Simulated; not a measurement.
**MoS2 sheet: levels of theory**

The task, for MoS2 sheet: compare levels of theory.

Program: an electronic-structure code. Level of theory: DFT LDA, spin-orbit coupling, plane waves, PAW, and further levels as typed in the inputs. These are calculated values, not measurements.

**1. The structure to begin with**

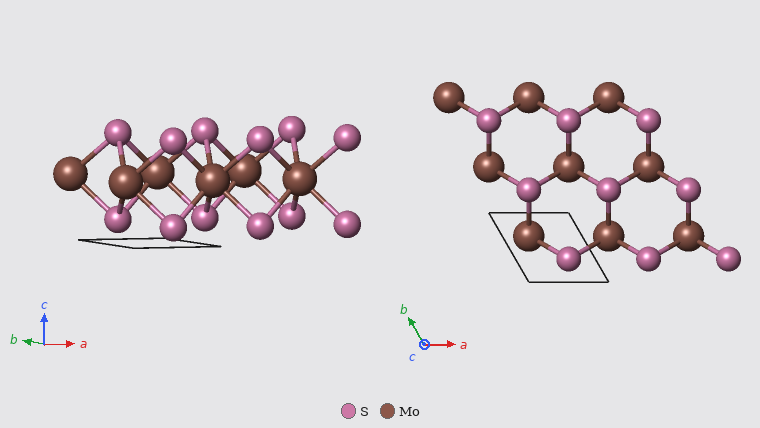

Start, viewed from the side (left, normal up) and from above (right); sulfur pink, molybdenum brown. 3×3×1 cells are drawn.

Structure file:

```
CELL_PARAMETERS angstrom
3.16000 0.00000 0.00000
-1.58000 2.73664 0.00000
0.00000 0.00000 21.13000
ATOMIC_POSITIONS crystal
S 0.66667 0.33333 0.42593
Mo 0.33333 0.66667 0.50000
S 0.66667 0.33333 0.57407
```

**2. Single point: MoS2 sheet**

Contents of input.yaml:

```yaml
crystal:
  lattice:
    - [3.16, 0.0, 0.0]
    - [-1.58, 2.736640276, 0.0]
    - [0.0, 0.0, 21.13]
  atoms:
    - { symbol: S, position: [0.6666666667, 0.3333333333, 0.42593469] }
    - { symbol: Mo, position: [0.3333333333, 0.6666666667, 0.5] }
    - { symbol: S, position: [0.6666666667, 0.3333333333, 0.57406531] }
  periodic: [true, true, false]
scf:
  occupations: { method: gaussian, width: 0.01 }
  n_extra_bands: 8
output:
  eigenvalues: true
  eigenstates:
    kpoints:
      - [0.0, 0.0, 0.0]
      - [0.016667, 0.016667, 0.0]
      - [0.033333, 0.033333, 0.0]
      - [0.05, 0.05, 0.0]
      - [0.066667, 0.066667, 0.0]
      - [0.1, 0.1, 0.0]
      - [0.133333, 0.133333, 0.0]
      - [0.166667, 0.166667, 0.0]
      - [0.2, 0.2, 0.0]
      - [0.233333, 0.233333, 0.0]
      - [0.25, 0.25, 0.0]
      - [0.266667, 0.266667, 0.0]
      - [0.283333, 0.283333, 0.0]
      - [0.3, 0.3, 0.0]
      - [0.316667, 0.316667, 0.0]
      - [0.333333, 0.333333, 0.0]
      - [0.35, 0.35, 0.0]
      - [0.366667, 0.366667, 0.0]
      - [0.383333, 0.383333, 0.0]
      - [0.4, 0.4, 0.0]
      - [0.025, 0.0, 0.0]
      - [0.05, 0.0, 0.0]
      - [0.075, 0.0, 0.0]
      - [0.1, 0.0, 0.0]
      - [0.5, 0.0, 0.0]
    top_band: c8
    e_range: [-2.5, 3]
  write_density: true
  write_potential: true
  elf: true
  volumetric_format: npy
kpoints:
  mp_grid: { grid: [12, 12, 1] }
hamiltonian:
  xc: lda
  pseudopotentials: { kind: paw_fr }
magnetization:
  noncollinear: true
  spin_orbit: true
```

Launch:

```console
dft run input.yaml --threads 4 --pin off --max-ram 14336MiB --backend cpu --events-out ev --progress --plain --runs-dir out
```

Log:

```text
Warning: crystal.periodic: the lattice vector that does not repeat stood 0.000° off the slab's normal, 21.130 Å along it as the deck builds it. The run solves the slab on a vector along the normal, 30.060 Å long, with every atom where it was (on the deck's vector they left 18.00 Å outside them, and the widest stretch free of ions among them is 1.57 Å). A fractional position that the run reports is one of the run's cell, which starts as this one, and not of the deck's: it goes into a deck with that cell's vectors. The slab on that cell runs as it stands in a deck that lists each atom with its symbol and moment, types crystal.periodic and leaves out crystal.checkpoint, crystal.saddle_side, crystal.structure_sha256, crystal.space_group, crystal.setting, crystal.reduce_to_primitive, crystal.supercell, crystal.defects and each atom's wyckoff. Where those keys changed the vectors of the plane, lay the indices of each lattice_plane and lattice_line anew on these rows. Along the normal they count this vector already. An outside_sphere can name other atoms there (type this run's as sites). In the order of the run's atom list the slab is: crystal.lattice: [[3.16, 0.0, 0.0], [-1.58, 2.736640276, 0.0], [0.0, -0.0, 30.060000001200002]]; position: [0.6666666667, 0.3333333333, 0.2994011975828582]; position: [0.3333333332999999, 0.6666666666999999, 0.3514637391742596]; position: [0.6666666667, 0.3333333333, 0.403526280765661];
Warning: RAYON_NUM_THREADS=4 ignored (pool sized by the plan → 4); use --threads N
crystal.periodic: the lattice vector that does not repeat stood 0.000° off the slab's normal, 21.130 Å along it as the deck builds it. The run solves the slab on a vector along the normal, 30.060 Å long, with every atom where it was (on the deck's vector they left 18.00 Å outside them, and the widest stretch free of ions among them is 1.57 Å). A fractional position that the run reports is one of the run's cell, which starts as this one, and not of the deck's: it goes into a deck with that cell's vectors. The slab on that cell runs as it stands in a deck that lists each atom with its symbol and moment, types crystal.periodic and leaves out crystal.checkpoint, crystal.saddle_side, crystal.structure_sha256, crystal.space_group, crystal.setting, crystal.reduce_to_primitive, crystal.supercell, crystal.defects and each atom's wyckoff. Where those keys changed the vectors of the plane, lay the indices of each lattice_plane and lattice_line anew on these rows. Along the normal they count this vector already. An outside_sphere can name other atoms there (type this run's as sites). In the order of the run's atom list the slab is: crystal.lattice: [[3.16, 0.0, 0.0], [-1.58, 2.736640276, 0.0], [0.0, -0.0, 30.060000001200002]]; position: [0.6666666667, 0.3333333333, 0.2994011975828582]; position: [0.3333333332999999, 0.6666666666999999, 0.3514637391742596]; position: [0.6666666667, 0.3333333333, 0.403526280765661];
scf.n_extra_bands = 8 over 26 filled bands (N_el = 26.0): the run solves 34 bands
Engine: dft, x86_64-unknown-linux-gnu
Pseudopotentials: kind: paw_fr
Pseudopotential: S, paw_fr, valence charge 6, recommended cutoff 420 eV (normal), S.paw#standard-fr
Pseudopotential: Mo, paw_fr, valence charge 14, recommended cutoff 420 eV (normal), Mo.paw#standard-fr
Functional definition: SPW92
  exchange = slater_x
  correlation = pw_c
non-collinear run that drives no moment, with spin-orbit: no starting moment large enough to seed its density (crystal.atoms[].spin), no starting occupations that ask for one, no magnetisation constraint and no magnetic field, so the semilocal B_xc is pinned to zero
Crystal: 3 atoms, lattice volume = 259.952 Å³
Basis set: ecut = 420 eV, 5009 PW (Γ)
Bands: 34, of which v1, the nominal top of the filled ones, is band 26 counted from 1 (25 counted from 0)
Symmetry: 12 space group operations + 12 with time reversal
Magnetic group: BNS 187.210 (UNI 1440), of the structure as read, at distance tolerance 6.4e-5 Å
k-points: 19 of 144 (time reversal used)
Projection manifold: j_resolved (fully-relativistic pseudo-atomic orbitals)
Non-local potential: S, projectors of the file, l = 0: 2, l = 1: 4, l = 2: 4
Non-local potential: Mo, projectors of the file, l = 0: 3, l = 1: 4, l = 2: 4, l = 3: 2
PAW form: soft (Blöchl's): semilocal exchange-correlation on the pseudo side does not see the compensation charge
PAW frozen core: S, regenerated for the run's functional, and the local potential with it (the file was generated under x = pbe(κ = 0.804, μ = 0.2195149727645171), c = pbe(β = 0.06672455060314922))
PAW frozen core: Mo, regenerated for the run's functional, and the local potential with it (the file was generated under x = pbe(κ = 0.804, μ = 0.2195149727645171), c = pbe(β = 0.06672455060314922))
PAW one-centre angular grid: S, 110 points (default); XC on 64 Gauss nodes
PAW one-centre angular grid: Mo, 590 points (default); XC on 64 Gauss nodes
Initial density: superposition of atomic densities (neutral atoms: chi_scale 0, normalization atom)
Initial wavefunctions: pseudopotential atomic-orbital guess
Functional: x = slater, c = lda
SCF iter   1: F=—  HF=-6587.384513 eV  |F-HF|=—  |Δ(HF+E_count)|=         —  Δρ=3.98e-2  dr2=6.09e0  dr2_m=0.00e0 (ungated)  ethr=3.10e-3  |M|=0.00e0 ∫|m|=0.00e0 μB  |m|>n=0.0e0 m-floor=0.0e0 τ_xc=0.0e0  β_m=0.30  ⟨swp⟩=19.5  Hψ=6140  notcnv=0
preconditioner: auto → none  [insulator: Δε(μ)=1.726 eV  Ē_g=8.900 eV  σ=0.010 eV  W_gap=1.00  n_scr=16 (ndim 8)  ℏωp=9.8 eV  f_vac=0.759  D(μ)=0.00/eV (n_scr^D=0)  ε∞_Penn≈2.2]
SCF iter   2: F=—  HF=-6586.434050 eV  |F-HF|=—  |Δ(HF+E_count)|=   9.50e-1  Δρ=1.96e-2  dr2=3.34e0  dr2_m=0.00e0 (ungated)  ethr=3.10e-3  |M|=0.00e0 ∫|m|=0.00e0 μB  |m|>n=0.0e0 m-floor=0.0e0 τ_xc=0.0e0  β_m=0.26  ⟨swp⟩=4.5  Hψ=1836  notcnv=0  defer=54
SCF iter   3: F=—  HF=-6585.990795 eV  |F-HF|=—  |Δ(HF+E_count)|=   4.43e-1  Δρ=1.32e-2  dr2=4.18e-1  dr2_m=0.00e0 (ungated)  ethr=3.10e-3  |M|=0.00e0 ∫|m|=0.00e0 μB  |m|>n=0.0e0 m-floor=0.0e0 τ_xc=0.0e0  β_m=0.29  ⟨swp⟩=4.1  Hψ=1490  notcnv=0  defer=44
SCF iter   4: F=—  HF=-6585.896628 eV  |F-HF|=—  |Δ(HF+E_count)|=   9.42e-2  Δρ=5.72e-3  dr2=4.15e-2  dr2_m=0.00e0 (ungated)  ethr=1.61e-3  |M|=0.00e0 ∫|m|=0.00e0 μB  |m|>n=0.0e0 m-floor=0.0e0 τ_xc=0.0e0  β_m=0.45  ⟨swp⟩=2.9  Hψ=1159  notcnv=0  defer=44
SCF iter   5: F=—  HF=-6585.886882 eV  |F-HF|=—  |Δ(HF+E_count)|=   9.75e-3  Δρ=1.22e-3  dr2=1.67e-3  dr2_m=0.00e0 (ungated)  ethr=1.60e-4  |M|=0.00e0 ∫|m|=0.00e0 μB  |m|>n=0.0e0 m-floor=0.0e0 τ_xc=0.0e0  β_m=0.46  ⟨swp⟩=3.5  Hψ=1495  notcnv=0  defer=44
SCF iter   6: F=—  HF=-6585.886517 eV  |F-HF|=—  |Δ(HF+E_count)|=   3.65e-4  Δρ=3.63e-4  dr2=1.55e-4  dr2_m=0.00e0 (ungated)  ethr=6.42e-6  |M|=0.00e0 ∫|m|=0.00e0 μB  |m|>n=0.0e0 m-floor=0.0e0 τ_xc=0.0e0  β_m=0.67  ⟨swp⟩=3.5  Hψ=1569  notcnv=0  defer=44
SCF iter   7: F=—  HF=-6585.886473 eV  |F-HF|=—  |Δ(HF+E_count)|=   4.40e-5  Δρ=9.39e-5  dr2=2.88e-5  dr2_m=0.00e0 (ungated)  ethr=5.95e-7  |M|=0.00e0 ∫|m|=0.00e0 μB  |m|>n=0.0e0 m-floor=0.0e0 τ_xc=0.0e0  β_m=0.69  ⟨swp⟩=3.7  Hψ=1447  notcnv=0  defer=44
SCF iter   8: F=—  HF=-6585.886470 eV  |F-HF|=—  |Δ(HF+E_count)|=   3.55e-6  Δρ=1.07e-5  dr2=3.93e-7  dr2_m=0.00e0 (ungated)  ethr=1.11e-7  |M|=0.00e0 ∫|m|=0.00e0 μB  |m|>n=0.0e0 m-floor=0.0e0 τ_xc=0.0e0  β_m=0.76  ⟨swp⟩=3.9  Hψ=1453  notcnv=0  defer=44
SCF iter   9: F=-6585.886470 eV  HF=-6585.886470 eV  |F-HF|=3.71e-8  |Δ(HF+E_count)|=   3.64e-8  Δρ=3.09e-6  dr2=4.36e-8  dr2_m=0.00e0 (ungated)  ethr=3.85e-10  |M|=0.00e0 ∫|m|=0.00e0 μB  |m|>n=0.0e0 m-floor=0.0e0 τ_xc=0.0e0  ⟨swp⟩=15.6  Hψ=2980  notcnv=0
SCF 1 converged in 9 iterations: F = -6585.886470 eV  dr2 = 4.36e-8
NSCF: frozen V_eff on 25 k-points
WARN: The output density's exchange-correlation potential varies sharply where the density is thin. Do not read a vacuum level from v_tot or v_xc, or from such a field of the output density. On a cell that repeats whose density bears no net charge and no dipole along the vacuum's axis use v_es (v_loc + v_h of the components); under efield.dipole_correction with no amplitude use v_es + v_field, which holds any external_charges[].barrier, or the levels of the report's work_function block, which leave it out; under a non-zero efield.amplitude the vacuum is tilted and has no level; on a cell that repeats and bears such a dipole with no correction it is tilted too, and efield.dipole_correction with no amplitude gives each side of its ramp a level where efield: is served; in a cell that repeats whose density bears a net charge (total_charge, or a fill off its count) it is curved and has none; of a slab under crystal.periodic whose density bears no net charge use v_es, which has a level on each side, short of where the two are joined; of another it falls or rises all the way out and has none; of a slab beside external_charges read slab_vacuum_level instead, which it has where they leave it neutral. The grid or the basis barely resolves most such structure, and the values can differ between equally converged runs; as a rule a tighter scf.convergence.dr2_threshold does not remove it. Where the density itself ripples (under the LDA too) a higher basis.ecutwfc lessens it. The files hold the spikes' plane waves up to the density's cutoff. Files: v_tot_of_output_density and the like, and their columns of v_z.tsv (output.write_potential); v_xc_of_output_density and the like, and their columns of v_comp_z.tsv (output.write_potential_components). Measured: with its Gaussian average of σ = 0.25 Å subtracted twice, the exchange-correlation potential is over 0.1 eV at 2 of the grid points where the equally averaged density (valence and model cores) is under 1e-3 e/Å³, and 0.123 eV at the most among them, at an averaged density of 4.3e-5 e/Å³. The input density's (outcome.potential() and, of a run that writes arrays, v_tot and v_xc) is over 0.1 eV, so measured, at 2 points of its own thin density, 0.123 eV at the most. See output.write_potential in the manual, Limitations
SCF converged after 9 iterations
Magnetization: |M| = 0.0000 μB,  M = (+0.0000, +0.0000, +0.0000) μB
Absolute magnetization: 0.0000 μB (∫|m|)
  site 0: m = (+0.0000, +0.0000, +0.0000) μB, |m| = 0.0000 μB  (R = 0.99 Å)
  site 1: m = (+0.0000, +0.0000, +0.0000) μB, |m| = 0.0000 μB  (R = 0.99 Å)
  site 2: m = (+0.0000, +0.0000, +0.0000) μB, |m| = 0.0000 μB  (R = 0.99 Å)
Free energy (F): -6585.886470 eV
Harris-Foulkes:  -6585.886470 eV  (|F-HF|=3.71e-8)
Internal energy: -6585.886470 eV  (E = F + TS)
E sigma→0 (E₀):  -6585.886470 eV
Fermi energy:    -5.263244 eV
--- Per-component energies (eV) ---
  E_band       = -581.010346
  E_kinetic    = 656.554585
  E_local      = -44839.984095  (includes V_loc(G=0)·N_el)
  E_nonlocal   = 205.757086
  E_hartree    = 21979.669063
  E_xc         = -375.450893
  E_vxc        = -404.810630  (∫ρ·V_xc dr)
  E_paw        = -4227.597432  (= ΣΔE_a)
  E_vpaw       = -157.855758  (= ΣTr[D̂ρ^β])
  E_aug_tail   = 0.000026  (compensation charges beyond the density's cutoff)
  E_ewald      = 20014.383681
  E_core_change = 0.781510  (= ΣΔE_core)
  E_smearing   = -0.000000  (= −TS)
  E_closure    = 0.000000  (closes the sum)
  Σ components = -6585.886470   (vs F -6585.886470, Δ=0.00e0)
--- Band table (eV; the first three rows and the last of 19) ---
  k-point 0: bands = ["-66.8317", "-66.8317", "-42.6487", "-42.6487", "-40.1873", "-40.1873", "-40.0120", "-40.0120", "-20.2576", "-20.2576", "-18.9288", "-18.9288", "-11.8301", "-11.8301", "-8.7819", "-8.7819", "-8.7146", "-8.7146", "-7.9885", "-7.9885", "-7.6629", "-7.6629", "-7.5756", "-7.5756", "-6.2234", "-6.2234", "-3.3817", "-3.3817", "-3.2998", "-3.2998", "-3.0787", "-3.0787", "-3.0742", "-3.0742"]
  k-point 1: bands = ["-66.8289", "-66.8289", "-42.6560", "-42.6560", "-40.1906", "-40.1906", "-40.0303", "-40.0303", "-20.1511", "-20.1511", "-18.8848", "-18.8848", "-11.7089", "-11.7089", "-8.9854", "-8.9854", "-8.6362", "-8.6362", "-8.4546", "-8.4546", "-7.7878", "-7.7878", "-7.3079", "-7.3079", "-6.2665", "-6.2665", "-3.4967", "-3.4967", "-3.3829", "-3.3829", "-3.2074", "-3.2074", "-3.1387", "-3.1387"]
  k-point 2: bands = ["-66.8213", "-66.8213", "-42.6764", "-42.6764", "-40.2034", "-40.2034", "-40.0750", "-40.0750", "-19.8479", "-19.8479", "-18.7596", "-18.7596", "-11.4049", "-11.4049", "-9.5174", "-9.5174", "-9.1100", "-9.1100", "-8.3272", "-8.3272", "-8.1787", "-8.1787", "-7.2194", "-7.2194", "-6.4826", "-6.4826", "-3.8715", "-3.8715", "-3.5634", "-3.5634", "-3.4744", "-3.4744", "-2.7337", "-2.7337"]
  k-point 18: bands = ["-66.7847", "-66.7847", "-42.7913", "-42.7665", "-40.3421", "-40.2908", "-40.2324", "-40.2160", "-18.0457", "-17.9791", "-17.9755", "-17.9714", "-11.6461", "-11.6388", "-10.8263", "-10.7899", "-10.3122", "-10.2513", "-9.6761", "-9.6575", "-9.0876", "-9.0362", "-8.3139", "-8.2901", "-6.2482", "-6.1004", "-4.4261", "-4.4233", "-3.1760", "-3.1432", "-2.6231", "-2.4802", "-1.2436", "-1.1597"]
```

Run time: 29 s. Hardware: 4 threads of Intel Xeon Platinum 8488C (Sapphire Rapids), shared host; peak memory 1.3 GiB.

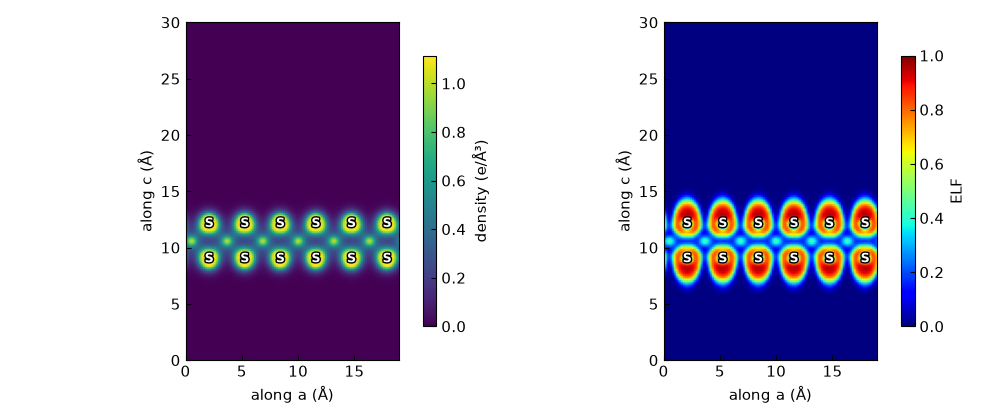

Density (left) and ELF (right) in a lattice plane of the grid's cell (edges 3.16 and 30.06 Å, at 0.333 of the third edge), which holds S. Only atoms in the plane are labelled. Both are smooth fields of the valence electrons: close to the nuclei they are not physical.

The highest ELF values outside the cores: 0.95 beside S, off the lines to its neighbours, 0.8 Å from S; 0.86 on the S–Mo line, 0.8 Å from S; 0.45 between the atoms, 1.8 Å from Mo.

**3. Single point: r2SCAN with spin-orbit coupling**

Changes to input.yaml since step 2:

```diff
@@ -44,6 +44,2 @@
     e_range: [-2.5, 3]
-  write_density: true
-  write_potential: true
-  elf: true
-  volumetric_format: npy
 kpoints:
@@ -51,3 +47,3 @@
 hamiltonian:
-  xc: lda
+  xc: r2scan
   pseudopotentials: { kind: paw_fr }
```

Launch:

```console
dft run input.yaml --threads 4 --pin off --max-ram 14336MiB --backend cpu --events-out ev --progress --plain --runs-dir out
```

Log (excerpt; [...] marks lines left out):

```text
Warning: crystal.periodic: the lattice vector that does not repeat stood 0.000° off the slab's normal, 21.130 Å along it as the deck builds it. The run solves the slab on a vector along the normal, 30.060 Å long, with every atom where it was (on the deck's vector they left 18.00 Å outside [...]
Warning: RAYON_NUM_THREADS=4 ignored (pool sized by the plan → 4); use --threads N
[...]
scf.n_extra_bands = 8 over 26 filled bands (N_el = 26.0): the run solves 34 bands
[...]
[... 1 set-up line as earlier in the session ...]
Pseudopotential: S, paw_fr, valence charge 6, recommended cutoff 500 eV (meta_gga), S.paw#standard-fr
Pseudopotential: Mo, paw_fr, valence charge 14, recommended cutoff 500 eV (meta_gga), Mo.paw#standard-fr
Functional definition: r2SCAN
[...]
non-collinear run that drives no moment, with spin-orbit: no starting moment large enough to seed its density (crystal.atoms[].spin), no starting occupations that ask for one, no magnetisation constraint and no magnetic field, so the semilocal B_xc is pinned to zero
[...]
Projection manifold: j_resolved (fully-relativistic pseudo-atomic orbitals)
[...]
SCF iter   1: F=—  HF=-6777.045634 eV  |F-HF|=—  |Δ(HF+E_count)|=         —  Δρ=4.05e-2  dr2=6.63e0  dr2_τ=8.63e-2  dr2_m=0.00e0 (ungated)  ethr=3.10e-3  |M|=0.00e0 ∫|m|=0.00e0 μB  |m|>n=0.0e0 m-floor=0.0e0 τ_xc=0.0e0  β_m=0.30  ⟨swp⟩=20.4  Hψ=6189  notcnv=0
[...]
SCF iter   9: F=-6775.789130 eV  HF=-6775.789130 eV  |F-HF|=1.99e-8  |Δ(HF+E_count)|=   2.84e-8  Δρ=3.12e-6  dr2=3.09e-8  dr2_τ=1.03e-9  dr2_m=0.00e0 (ungated)  ethr=3.85e-10  |M|=0.00e0 ∫|m|=0.00e0 μB  |m|>n=0.0e0 m-floor=0.0e0 τ_xc=0.0e0  ⟨swp⟩=16.1  Hψ=3145  notcnv=0
[...]
NSCF: frozen V_eff on 25 k-points
SCF converged after 9 iterations
Magnetization: |M| = 0.0000 μB,  M = (+0.0000, +0.0000, +0.0000) μB
Absolute magnetization: 0.0000 μB (∫|m|)
  site 0: m = (+0.0000, +0.0000, +0.0000) μB, |m| = 0.0000 μB  (R = 0.99 Å)
  site 1: m = (+0.0000, +0.0000, +0.0000) μB, |m| = 0.0000 μB  (R = 0.99 Å)
  site 2: m = (+0.0000, +0.0000, +0.0000) μB, |m| = 0.0000 μB  (R = 0.99 Å)
Free energy (F): -6775.789130 eV
[...]
E sigma→0 (E₀):  -6775.789130 eV
Fermi energy:    -5.179007 eV
[...]
--- Band table (eV; the first three rows and the last of 19) ---
[...]
  the weakly bound empty levels are not read free of the cell's end (spinor_tau)
```

Run time: 45 s. Hardware: 4 threads of Intel Xeon Platinum 8488C (Sapphire Rapids), shared host; peak memory 1.9 GiB.

**4. Single point: HSE06 with spin-orbit coupling, mesh 6×6×1**

Changes to input.yaml since step 3:

```diff
@@ -45,5 +45,5 @@
 kpoints:
-  mp_grid: { grid: [12, 12, 1] }
+  mp_grid: { grid: [6, 6, 1] }
 hamiltonian:
-  xc: r2scan
+  xc: hse06
   pseudopotentials: { kind: paw_fr }
```

Launch:

```console
dft run input.yaml --threads 4 --pin off --max-ram 14336MiB --backend cpu --events-out ev --progress --plain --runs-dir out
```

Log (excerpt; [...] marks lines left out):

```text
Warning: crystal.periodic: the lattice vector that does not repeat stood 0.000° off the slab's normal, 21.130 Å along it as the deck builds it. The run solves the slab on a vector along the normal, 30.060 Å long, with every atom where it was (on the deck's vector they left 18.00 Å outside [...]
Warning: RAYON_NUM_THREADS=4 ignored (pool sized by the plan → 4); use --threads N
[...]
scf.n_extra_bands = 8 over 26 filled bands (N_el = 26.0): the run solves 34 bands
[...]
[... 3 set-up lines as earlier in the session ...]
Functional definition: HSE06
[...]
non-collinear run that drives no moment, with spin-orbit: no starting moment large enough to seed its density (crystal.atoms[].spin), no starting occupations that ask for one, no magnetisation constraint and no magnetic field, so the semilocal B_xc is pinned to zero
Crystal: 3 atoms, lattice volume = 259.952 Å³
[...]
Projection manifold: j_resolved (fully-relativistic pseudo-atomic orbitals)
[...]
Frozen-core exchange: fock
[...]
SCF iter   5: F=-6764.740604 eV  HF=-6764.740604 eV  |F-HF|=2.47e-9  |Δ(HF+E_count)|=   2.38e-8  Δρ=9.12e-7  dr2=4.66e-8  dr2_m=0.00e0 (ungated)  ethr=1.12e-11  |M|=0.00e0 ∫|m|=0.00e0 μB  |m|>n=0.0e0 m-floor=0.0e0 τ_xc=0.0e0  ⟨swp⟩=4.1  Hψ=1083  notcnv=0
[...]
hybrid outer 2: dexx = +3.070e-7 eV, tail = 9.96e-8 eV, Δε = 1.82e-3 eV (about 1.69e-4 eV left of the loop's levels)
NSCF: frozen V_eff on 25 k-points
hybrid SCF converged: 2 outer / 11 inner (+7 warm-up), last move |dexx| = 3.07e-7 eV, tail = 9.96e-8 eV
Magnetization: |M| = 0.0000 μB,  M = (+0.0000, +0.0000, +0.0000) μB
Absolute magnetization: 0.0000 μB (∫|m|)
  site 0: m = (+0.0000, +0.0000, +0.0000) μB, |m| = 0.0000 μB  (R = 0.99 Å)
  site 1: m = (+0.0000, +0.0000, +0.0000) μB, |m| = 0.0000 μB  (R = 0.99 Å)
  site 2: m = (+0.0000, +0.0000, +0.0000) μB, |m| = 0.0000 μB  (R = 0.99 Å)
Free energy (F): -6764.740605 eV
Frozen-core exchange: fock
[...]
E sigma→0 (E₀):  -6764.740605 eV
Fermi energy:    -5.200300 eV
[...]
--- Band table (eV; the first three rows and the last of 7) ---
[...]
  the weakly bound empty levels are not read free of the cell's end (exact_exchange)
```

It took 13 min on 4 threads of Intel Xeon Platinum 8488C (Sapphire Rapids), shared host; peak memory 7.4 GiB.

(Continued in part 2 of 2.)
